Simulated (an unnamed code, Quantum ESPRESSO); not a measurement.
**ZnSe [001], zinc blende: uniaxial strain and lateral response**

The c axis is held at a set length while the cell relaxes sideways. How do the lateral strain and the stress follow? The strained cell has c along the load; unstrained it is a = 3.9805 Å, b = 3.9805 Å, c = 5.6293 Å, α = 90.00°, β = 90.00°, γ = 90.00°, with 4 atoms.

Calculated with Quantum ESPRESSO 7.5, PBEsol, GBRV 1.5 ultrasoft potentials, cutoff 680 eV, Fermi–Dirac smearing 0.02 eV, k-mesh 7×7×5, no spin polarisation, no spin-orbit coupling.

Relaxed positions at 0 %:

```csv
atom,x,y,z
Se,0.5000,0.0000,0.7500
Se,0.0000,0.5000,0.2500
Zn,0.0000,0.0000,0.0000
Zn,0.5000,0.5000,0.5000
```

```
ε_c (%)   a (Å)   c (Å)  ε_a (%)  σ (GPa, tension positive)
     −3  4.0257  5.4604    1.136                      −1.37
     −2  4.0107  5.5167    0.760                      −0.92
     −1  3.9953  5.5730    0.373                      −0.46
      0  3.9805  5.6293    0.000                       0.00
      2  3.9511  5.7419   −0.738                       1.05
      3  3.9371  5.7982   −1.090                       1.60
```

**Question.** Fit both responses and give the free strain and the stress at +1 %, a row left out above.

Least squares with y = y0 + y1 ε + y2 ε² (ε in %) gives ε_a = 0.000 + (−0.3720) ε + (0.0026) ε² and σ = 0.01 + (0.494) ε + (0.012) ε² GPa. The linear terms put the ratio of free to applied strain at −0.372 and the Young modulus at 49 GPa.

At +1 % the free strain comes out as −0.370 %. The run itself gives −0.376 %, so the estimate misses by 0.006 %; the fitted rows themselves lie up to 0.006 % off the law.

The stress comes out as 0.52 GPa. The run itself gives 0.53 GPa, so the estimate misses by 0.01 GPa, a rounding's worth.

Along a cube axis ν = C12/(C11 + C12) and Y = (C11 − C12)(C11 + 2C12)/(C11 + C12), so C11 = Y(1 − ν)/[(1 + ν)(1 − 2ν)] = 88 GPa and C12 = 52 GPa.

The same fit over all rows at other levels or in other programs gives the strain ratio = −0.373 with PBEsol (unnamed code).

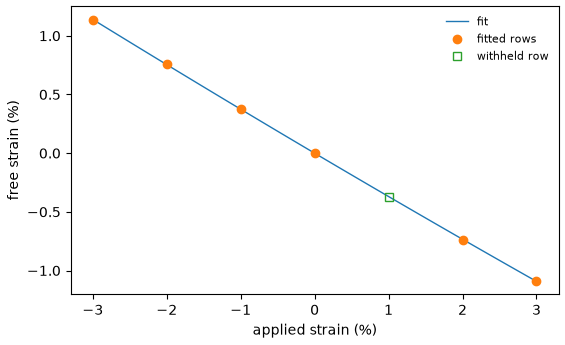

The fitted law, the rows behind it and the withheld row.

Wall times in the study that this comes from, which may hold more runs than are used here (PBEsol, ZnSe), on shared hosts:

| program | run | atoms | k-mesh | cutoff | hardware | runs | wall time |
| --- | --- | --- | --- | --- | --- | --- | --- |
| unnamed code | cell relaxation | 2 | 9×9×9 | 600 eV | 4 threads of Intel Xeon Platinum 8259CL at 2.50GHz (Skylake/Cascade Lake) | 1 | 14 s |
| unnamed code | cell relaxation and bands | 4 | 7×7×5 | 600 eV | 4 threads of Intel Xeon Platinum 8259CL at 2.50GHz (Skylake/Cascade Lake) | 7 | 17 to 30 s each |

[Logs are printed without paths, hosts, clocks, repeated set-up lines and the standing remarks that a program may print on its own settings, such as how far it seeks lower states.]
